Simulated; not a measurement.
**MgAu (Pm-3m): from the cell to its phonons**

Aim: the vibrations of MgAu (Pm-3m), their spectra, and whether the structure is stable.

Main program and level: unnamed code; DFT PBEsol, scalar-relativistic, plane waves, PAW.

The database entry behind the starting cell differs from later determinations by our own check (0.1 to 0.3 % short, probably kX units), so it need not match the best structure at ambient conditions.

**1. The structure**

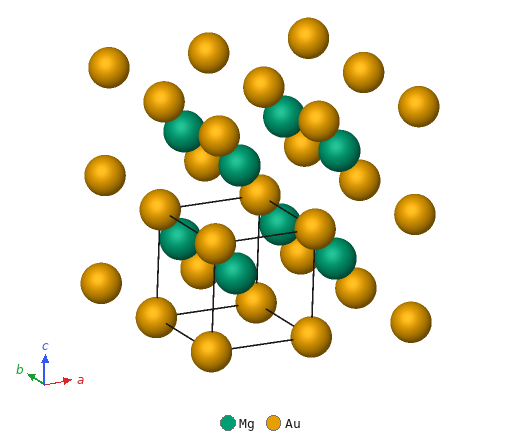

The starting structure, seen slightly off an axis (magnesium teal, gold orange). 2×2×2 cells are drawn. Some periodic images of atoms are drawn too.

**2. Bringing the structure to rest**

Harmonic phonons are second derivatives at a point where the forces vanish, and they are wanted at zero stress, so atoms and cell are relaxed first.

File input.yaml:

```yaml
crystal:
  lattice:
    - [3.259, 0.0, 0.0]
    - [0.0, 3.259, 0.0]
    - [0.0, 0.0, 3.259]
  atoms:
    - { symbol: Mg, position: [0.5, 0.5, 0.5] }
    - { symbol: Au, position: [0.0, 0.0, 0.0] }
kpoints:
  mp_grid: { grid: [12, 12, 12] }
hamiltonian:
  xc: pbesol
scf:
  occupations: { method: gaussian, width: 0.1 }
output:
  forces: true
  stress: true
  eigenvalues: true
relax:
  adjacent_minimum: "off"
  f_tol: 0.005
  max_steps: 80
  cell: { stress_tol: 0.05 }
```

Run with:

```console
> dft run input.yaml --threads 4 --pin off --max-ram 7168MiB --backend cpu --events-out ev --progress --plain --runs-dir out
```

Numbers of over 12 decimals in the logs are rounded to 6 here.

Log:

```text
Engine: dft, aarch64-unknown-linux-gnu
Pseudopotentials: kind: paw
Pseudopotential: Mg, paw, valence charge 10, recommended cutoff 420 eV (normal), Mg.paw
Pseudopotential: Au, paw, valence charge 19, recommended cutoff 420 eV (normal), Au.paw
Functional definition: PBEsol
  exchange = pbesol_x
  correlation = pbesol_c
Crystal: 2 atoms, lattice volume = 34.614 Å³
Basis set: ecut = 420 eV, 691 PW (Γ), exchange–correlation on 48×48×48 points (8 copies of the dense FFT grid, shifted against one another)
Bands: 19, of which v1, the nominal top of the filled ones, is band 15 counted from 1 (14 counted from 0)
Symmetry: 48 space group operations
Space group: Pm-3m (ITA 221), of the structure as read, at distance tolerance 3.3e-5 Å
k-points: 84 of 1728
Non-local potential: Mg, projectors of the file, l = 0: 3, l = 1: 2, l = 2: 1
Non-local potential: Au, projectors of the file, l = 0: 3, l = 1: 2, l = 2: 2, l = 3: 1
PAW form: soft (Blöchl's): semilocal exchange-correlation on the pseudo side does not see the compensation charge
PAW frozen core: Mg, regenerated for the run's functional, and the local potential with it (the file was generated under x = pbe(κ = 0.804, μ = 0.219515), c = pbe(β = 0.066725))
PAW frozen core: Au, regenerated for the run's functional, and the local potential with it (the file was generated under x = pbe(κ = 0.804, μ = 0.219515), c = pbe(β = 0.066725))
PAW one-centre angular grid: Mg, 110 points (default); XC on 64 Gauss nodes
PAW one-centre angular grid: Au, 590 points (default); XC on 64 Gauss nodes
Initial density: superposition of atomic densities (neutral atoms: chi_scale 0, normalization atom), corrected by the library's trained network
Initial wavefunctions: pseudopotential atomic-orbital guess
Functional: x = pbesol(κ = 0.804, μ = 0.123457), c = pbesol(β = 0.046)
SCF iter   1: F=—  HF=-14920.347088 eV  |F-HF|=—  |Δ(HF+E_count)|=         —  Δρ=3.60e-3  dr2=3.15e-3  ethr=1.77e-3  ⟨swp⟩=4.9  Hψ=6703  notcnv=0
preconditioner: auto → none  [metal: Δε(μ)=0.077 eV  Ē_g=10.906 eV  σ=0.100 eV  W_gap=0.41  n_scr=6 (ndim 8)  ℏωp=22.8 eV  f_vac=0.000  D(μ)=0.69/eV (n_scr^D=0)  sad-step TF]
SCF iter   2: F=—  HF=-14920.346814 eV  |F-HF|=—  |Δ(HF+E_count)|=   2.74e-4  Δρ=1.52e-3  dr2=5.71e-4  ethr=1.09e-5  ⟨swp⟩=2.8  Hψ=3269  notcnv=0
SCF iter   3: F=—  HF=-14920.346575 eV  |F-HF|=—  |Δ(HF+E_count)|=   2.39e-4  Δρ=4.57e-4  dr2=6.87e-5  ethr=1.97e-6  ⟨swp⟩=2.0  Hψ=2428  notcnv=0
SCF iter   4: F=—  HF=-14920.346529 eV  |F-HF|=—  |Δ(HF+E_count)|=   4.57e-5  Δρ=2.45e-4  dr2=2.58e-5  ethr=2.37e-7  ⟨swp⟩=2.0  Hψ=2099  notcnv=0
SCF iter   5: F=—  HF=-14920.346523 eV  |F-HF|=—  |Δ(HF+E_count)|=   5.77e-6  Δρ=9.04e-5  dr2=3.39e-6  ethr=8.89e-8  ⟨swp⟩=2.1  Hψ=1999  notcnv=0
SCF iter   6: F=-14920.346522 eV  HF=-14920.346522 eV  |F-HF|=5.22e-8  |Δ(HF+E_count)|=   7.77e-7  Δρ=1.21e-5  dr2=6.36e-8  ethr=3.45e-10  ⟨swp⟩=4.9  Hψ=6984  notcnv=0
SCF 1 converged in 6 iterations: F = -14920.346522 eV  dr2 = 6.36e-8
  greatest PAW one-centre occupation: 1.001 electrons in one spin orbital (limit 2), on the Au atom at site 1 (counted from 0), in its partial waves of l = 0
relax step   1: F+E_penalty+E_count = -14920.34652244 eV  Δ(F+E_penalty+E_count) = +0.000e0 eV  max|allowed force component| = 2.399e-29 eV/Å  Δτ_max = 0.0000 Å  P = -0.032 GPa  Ω = 34.614 Å³  (6 SCF iters, dr2 threshold 1.00e-7 eV, accepted)
Initial density: handed on by an earlier stage of this run
Initial wavefunctions: pseudopotential atomic-orbital guess (no wavefunctions were taken with the density)
iter 1 solved again at ethr=2.44e-9 eV; its pass at ethr=3.10e-3 eV (dr2=7.09e-7 eV) is discarded
SCF iter   1: F=—  HF=-14920.346552 eV  |F-HF|=—  |Δ(HF+E_count)|=         —  Δρ=1.20e-5  dr2=6.24e-8  ethr=2.44e-9  ⟨swp⟩=4.3  Hψ=12282  notcnv=0
preconditioner: auto → none  [metal: Δε(μ)=0.068 eV  Ē_g=10.918 eV  σ=0.100 eV  W_gap=0.37  n_scr=6 (ndim 8)  ℏωp=22.8 eV  f_vac=0.000  D(μ)=0.69/eV (n_scr^D=0)]
SCF iter   2: F=—  HF=-14920.346522 eV  |F-HF|=—  |Δ(HF+E_count)|=   3.00e-5  Δρ=7.06e-6  dr2=2.14e-8  ethr=2.15e-10  ⟨swp⟩=2.0  Hψ=2644  notcnv=0
SCF iter   3: F=—  HF=-14920.346522 eV  |F-HF|=—  |Δ(HF+E_count)|=   5.62e-9  Δρ=1.62e-6  dr2=4.46e-10  ethr=7.40e-11  ⟨swp⟩=2.0  Hψ=2085  notcnv=0
SCF iter   4: F=-14920.346522 eV  HF=-14920.346522 eV  |F-HF|=0.00e0  |Δ(HF+E_count)|=  4.73e-10  Δρ=1.84e-7  dr2=5.54e-12  ethr=1.00e-12  ⟨swp⟩=4.2  Hψ=7605  notcnv=0
SCF 2 converged in 4 iterations: F = -14920.346522 eV  dr2 = 5.54e-12
relax step   2: F+E_penalty+E_count = -14920.34652248 eV  Δ(F+E_penalty+E_count) = -3.771e-8 eV  max|allowed force component| = 1.505e-29 eV/Å  Δτ_max = 0.0000 Å  P = -0.032 GPa  Ω = 34.614 Å³  stress off target by 3.17e-2 GPa  SCF on the basis re-selected at this cell (its energy is not comparable with the rows above)  (4 SCF iters)
basis re-selected at this cell: Δ(F+E_penalty+E_count) = -3.771e-8 eV, ΔP = +0.000 GPa vs the last step (what re-selecting the basis moved, of the pressure what is left beyond the Pulay correction that the steps carried, after the strain that the cell walked since its last selection, with what the two solves' SCF thresholds leave and, on support functions, any second-order correction that the steps lacked; it is no m [...]
SCF converged after 4 iterations
Free energy (F): -14920.346522 eV
Harris-Foulkes:  -14920.346522 eV  (|F-HF|=0.00e0)
Internal energy: -14920.343071 eV  (E = F + TS)
E sigma→0 (E₀):  -14920.344797 eV
Entropy (-TS):   -0.003452 eV (-1.726 meV/atom)
Fermi energy:    14.171626 eV
--- Per-component energies (eV) ---
  E_band       = -609.068388
  E_kinetic    = 681.914392
  E_local      = -3457.407061  (includes V_loc(G=0)·N_el)
  E_nonlocal   = 171.127890
  E_hartree    = 1349.113948
  E_xc         = -256.738435
  E_vxc        = -313.749380  (∫ρ·V_xc dr)
  E_paw        = -9845.861062  (= ΣΔE_a)
  E_vpaw       = -389.183359  (= ΣTr[D̂ρ^β])
  E_aug_tail   = 0.001369  (compensation charges beyond the density's cutoff)
  E_ewald      = -3562.862453
  E_core_change = 0.368341  (= ΣΔE_core)
  E_smearing   = -0.003452  (= −TS)
  E_closure    = 0.000000  (closes the sum)
  Σ components = -14920.346522   (vs F -14920.346522, Δ=0.00e0)
--- Forces (eV/Å), atoms counted from 1 ---
  atom   1  Mg     0.00000000    -0.00000000    -0.00000000
  atom   2  Au    -0.00000000     0.00000000     0.00000000
  max |Σ_I F_I| component: 2.88e-29 eV/Å
--- Stress (GPa, compression-positive) ---
       -0.031665      -0.000000      -0.000000
       -0.000000      -0.031665       0.000000
        0.000000       0.000000      -0.031665
  P = ⅓ Tr σ = -0.0317 GPa (-0.317 kbar)
--- Band table (eV; the first three rows and the last of 84) ---
  k-point 0: bands = [... 11 lower, 10.2048, 10.2048, 10.2048, 19.6328, 19.6328, 19.6328, 23.1536, 23.1536]
  k-point 1: bands = [... 11 lower, 10.1517, 10.1517, 10.2107, 18.6872, 19.7859, 19.7859, 23.0523, 23.6180]
  k-point 2: bands = [... 11 lower, 10.0117, 10.0117, 10.2269, 16.9881, 20.2212, 20.2212, 22.7785, 23.9773]
  k-point 83: bands = [... 11 lower, 10.9791, 10.9791, 16.1878, 16.1878, 16.1878, 16.7815, 19.0668, 20.3077]
--- Relaxed structure (1 steps of the walk, 1 accepted, 1 SCFs on fresh bases) ---
  F+E_penalty+E_count = -14920.34652248 eV   max|allowed force component| = 1.505e-29 eV/Å   (the final SCF, on the basis selected at the relaxed cell)
  cell:  # Å, volume = 34.6141 Å³
    - [3.259, 0.0, 0.0]
    - [0.0, 3.259, 0.0]
    - [0.0, 0.0, 3.259]
  atoms:
    - { symbol: Mg, position: [0.5, 0.5, 0.5] }
    - { symbol: Au, position: [0.0, 0.0, 0.0] }
```

Elapsed: 2 s, on 4 threads of Arm Neoverse V1, shared host; peak memory 0.35 GiB.

Little changed from the start: no atom moved by 0.005 Å and no cell edge by 0.1 %.

Numbers from this step:

```yaml
pressure: -0.03166 GPa
volume_per_atom: 17.31 Å³
gap_on_the_k_mesh: 0 eV
```

In this step the volume went from 17.31 to 17.31 Å³/atom.

**3. Relaxing to small forces for the phonons**

Phonons need a cell at rest on their own settings, so the relaxation is repeated with tight tolerances on forces and stress, using the mesh and the filling of the phonon run that follows.

input.yaml, the sections that differ from step 2:

```yaml
scf:
  occupations: { method: methfessel_paxton, width: 0.15 }
relax:
  adjacent_minimum: "off"
  f_tol: 0.001
  max_steps: 60
  cell: { stress_tol: 0.01 }
# crystal, kpoints, hamiltonian, output: as in step 2
```

Log:

```text
[...]
Crystal: 2 atoms, lattice volume = 34.614 Å³
Basis set: ecut = 420 eV, 691 PW (Γ), exchange–correlation on 48×48×48 points (8 copies of the dense FFT grid, shifted against one another)
Bands: 19, of which v1, the nominal top of the filled ones, is band 15 counted from 1 (14 counted from 0)
Symmetry: 48 space group operations
[...]
k-points: 84 of 1728
[...]
k-point 83: bands = [... 11 lower, 10.9844, 10.9844, 16.1927, 16.1927, 16.1927, 16.7884, 19.0734, 20.3145]
--- Relaxed structure (3 steps of the walk, 3 accepted, 1 SCFs on fresh bases) ---
[...]
cell:  # Å, volume = 34.6045 Å³
    - [3.258698, 0, 0.0]
    - [0, 3.258698, 0]
    - [0.0, 0, 3.258698]
  atoms:
    - { symbol: Mg, position: [0.5, 0.5, 0.5] }
    - { symbol: Au, position: [0, 0, 0] }
[key lines of the parts left out:]
SCF converged after 5 iterations
Free energy (F): -14920.345029 eV
Fermi energy:    14.173003 eV
P = ⅓ Tr σ = 0.0002 GPa (0.002 kbar)
```

Run time: 3.5 s. Hardware: 4 threads; peak memory 0.35 GiB; 12 s of CPU time.

Little changed from the start: no atom moved by 0.005 Å and no cell edge by 0.1 %.

Numbers from this step:

```
pressure        : 1.60e-4 GPa
volume per atom : 17.30 Å³
```

The forces vanish by symmetry and the pressure is 0.000 GPa, within the tolerances set. The cell now holds 17.30 Å³/atom.

**4. Modes at Γ**

The zone centre comes first: it holds the modes that light can see, as far as symmetry allows. No field response is asked, since the mesh shows no gap.

input.yaml, the sections that differ from step 3:

```yaml
crystal:
  lattice:
    - [3.2586978405, 0.0, 0.0]
    - [0.0, 3.2586978405, 0.0]
    - [0.0, 0.0, 3.2586978405]
  atoms:
    - { symbol: Mg, position: [0.5, 0.5, 0.5] }
    - { symbol: Au, position: [0.0, 0.0, 0.0] }
output:
  eigenvalues: true
phonons:
  method: dfpt
# kpoints, hamiltonian, scf: as in step 3
# relax: removed
```

Log:

```text
[...]
Crystal: 2 atoms, lattice volume = 34.604 Å³
Basis set: ecut = 420 eV, 691 PW (Γ), exchange–correlation on 48×48×48 points (8 copies of the dense FFT grid, shifted against one another)
Bands: 19, of which v1, the nominal top of the filled ones, is band 15 counted from 1 (14 counted from 0)
Symmetry: 48 space group operations
k-points: 196 of 1728 (irreducible under 8 space group operations, time reversal used)
[...]
SCF iter   1: F=—  HF=-14920.345562 eV  |F-HF|=—  |Δ(HF+E_count)|=         —  Δρ=3.58e-3  dr2=3.10e-3  ethr=1.77e-3  ⟨swp⟩=4.9  Hψ=15233  notcnv=0
[...]
SCF iter   9: F=-14920.345029 eV  HF=-14920.345029 eV  |F-HF|=1.82e-12  |Δ(HF+E_count)|=  5.46e-12  S|Δr|=    0.00e0  Δρ=1.90e-8  dr2=5.10e-14  ethr=1.00e-12  ⟨swp⟩=5.9  Hψ=15120  notcnv=0
SCF 1 converged in 9 iterations: F = -14920.345029 eV  dr2 = 5.10e-14
[...]
DFPT response loops at Γ: preconditioner auto → Kerker (q_TF=auto, 2.649 Å⁻¹) (partly filled bands, converged f_vac=0.000); β = 1.00, the filter's whole step (`scf.mixing.beta` (0.50) is not read by the response loops under this deck's `scf.mixing.preconditioner`; to damp them name `kerker` or `kerker_dos`, under which they read `scf.mixing.beta`, and type it under 1.00, their step now; both keys bind the ground state too); Broyden in place of MSR1
SCF converged after 9 iterations
[...]
Free energy (F): -14920.345029 eV
[...]
Internal energy: -14920.344146 eV  (E = F + TS)
E sigma→0 (E₀):  -14920.344809 eV
Entropy (-TS):   -0.000883 eV (-0.441 meV/atom)
Fermi energy:    14.173003 eV
Step filling:    the computed levels leave a gap of 0.0000 eV = 0.0 smearing widths at the electron count; against every level under it full and every level over it empty, smearing changes F+E_penalty+E_count by -0.463 meV and its σ→0 estimate by -0.242 meV
[...]
--- Band table (eV; the first three rows and the last of 196) ---
  k-point 0: bands = [... 11 lower, 10.2097, 10.2097, 10.2097, 19.6387, 19.6387, 19.6387, 23.1599, 23.1599]
  k-point 1: bands = [... 11 lower, 10.1565, 10.1565, 10.2156, 18.6931, 19.7919, 19.7919, 23.0585, 23.6247]
  k-point 2: bands = [... 11 lower, 10.0165, 10.0165, 10.2318, 16.9938, 20.2272, 20.2272, 22.7845, 23.9846]
  k-point 195: bands = [... 11 lower, 10.9844, 10.9844, 16.1927, 16.1927, 16.1927, 16.7884, 19.0734, 20.3145]
--- Phonons (Γ-DFPT): 2 representative perturbations + reference, on 196 of 1728 k-points (Σ response iterations 7) ---
  k mesh reduced under 8 symmetry operations, with k and −k counted as one. Each operation leaves every solved perturbation unchanged. A smaller set is not used because it would not reduce the number of displacements times k-points to solve
  ASR residual: 9.849e-6 → 0.000e0 eV/Å²; symmetrization residual: 2.872e-6 eV/Å²
  ASR residual per site (eV/Å²): 9.85e-6 6.72e-6
  Γ frequencies (cm⁻¹): 0.00 0.00 0.00 204.86 204.86 204.86
  non-analytic LO–TO correction: not included (Born effective charges unavailable; polar crystals: no LO–TO splitting at Γ)
```

Run time: 9.7 s. Hardware: 4 threads; peak memory 0.6 GiB; 36 s of CPU time.

The column dr2 measures how far the density is from self-consistency, as an energy; F and HF (Harris–Foulkes) agree once it is small.

This step gave:

```yaml
sum_rule_residual_before_enforcement: 9.85e-6 eV/Å²
point_group: m-3m
highest_optical_mode_at_the_zone_centre_no_lo_to_term: 204.9 cm⁻¹
lowest_optical_zone_centre_mode: 204.9 cm⁻¹
```

Patterns of degenerate modes are one choice out of their space. The modes at Γ (shares of kinetic energy by element, %):

```csv
mode,frequency (cm⁻¹),symmetry,Mg %,Au %
1,0.0,acoustic,11,89
2,0.0,acoustic,11,89
3,0.0,acoustic,11,89
4,204.9,T1u,89,11
5,204.9,T1u,89,11
6,204.9,T1u,89,11
```

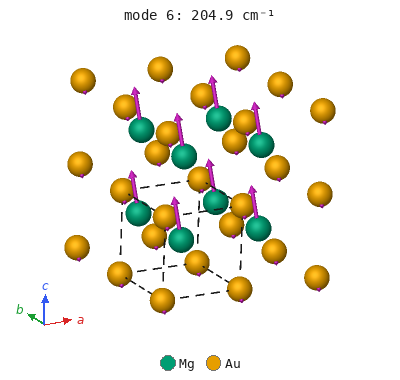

Displacement patterns of mode 6 at Γ; arrows are exaggerated. 2×2×2 cells are drawn. Some periodic images of atoms are drawn too.

Before it was imposed, the acoustic sum rule was missed by 9.8e-6 eV/Å². Small misses are needed for a sound result but don't prove that mesh and cutoff are converged. The lowest optical mode is real, 205 cm⁻¹.

(Continued in part 2 of 2.)

[Logs are printed without paths, hosts, clocks, repeated set-up lines and the standing remarks that a program may print on its own settings, such as how far it seeks lower states.]

[Hosts, paths, dates, database ids (printed as entryN), source tags and the programs' standing remarks are cut or masked in the printed files.]
